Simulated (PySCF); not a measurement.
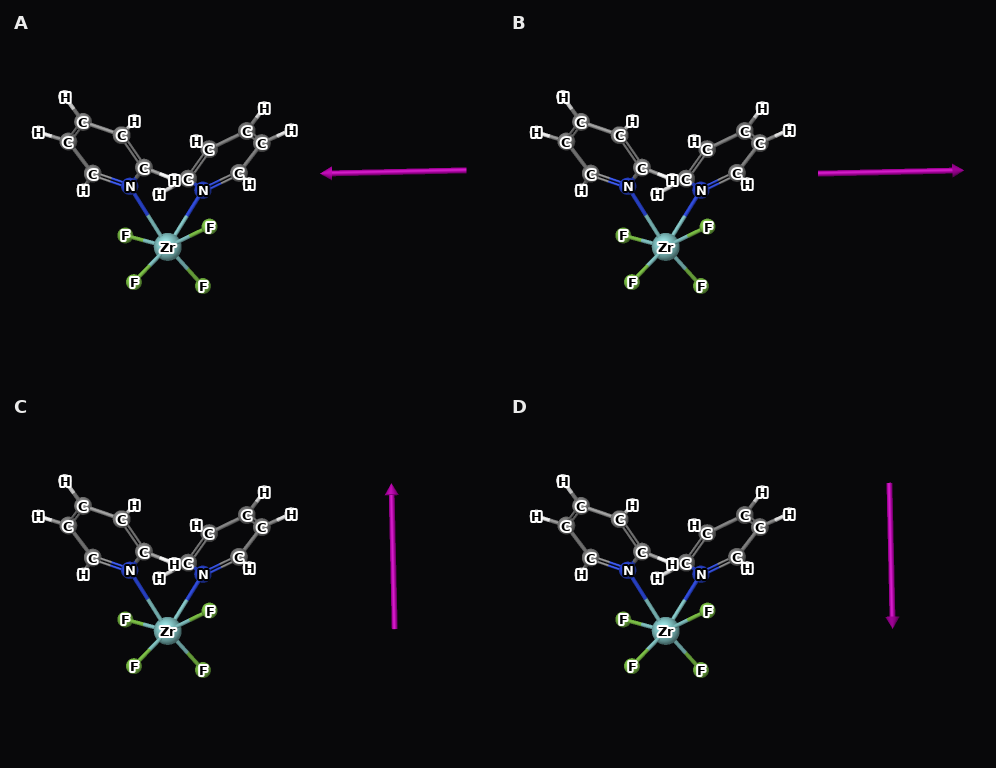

The same molecule four times, each with an arrow. Charge 0, singlet. Computed geometry: PBE0-D3(BJ)/def2-SVP optimisation. No frequency run is at hand to confirm it as a minimum. Properties computed with CAM-B3LYP/def2-SVPD, gas phase, core potentials on Zr (PySCF 2.14.0).

> Which arrow points along the dipole moment, from the negative to the positive end?

C. The dipole moment is 9.63 D.

Timing: the TDDFT CAM-B3LYP/def2-SVPD run behind this (27 atoms in its input) took 2.8 min on 2 threads of AMD EPYC 9R45, with a peak memory of 4.6 GiB. The host was shared with other jobs.
